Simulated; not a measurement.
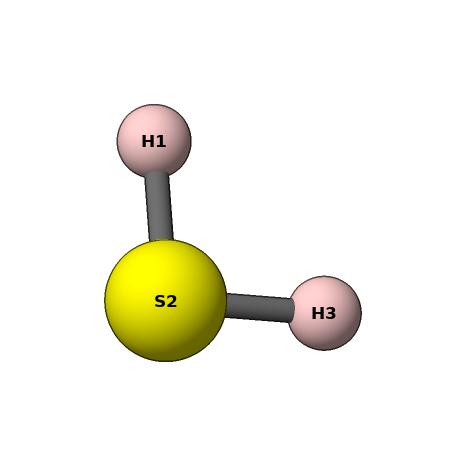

The questions are on Mulliken charges. The geometry was computed by an optimisation with PBE0-D4/def2-TZVP. Level of theory: RKS PBE0-D4/def2-TZVP.

List the Mulliken charges.

| atom | value (e) |
| --- | --- |
| H1 | 0.17 |
| S2 | −0.35 |
| H3 | 0.17 |

Mulliken values depend strongly on the basis set and can even reverse the polarity of a bond.

Cost: the PBE0-D4/def2-TZVP relaxation behind this (3 atoms in its input) took 0.65 s of wall time on 4 threads of Arm Neoverse V1. The host was shared, and the program was a development build.
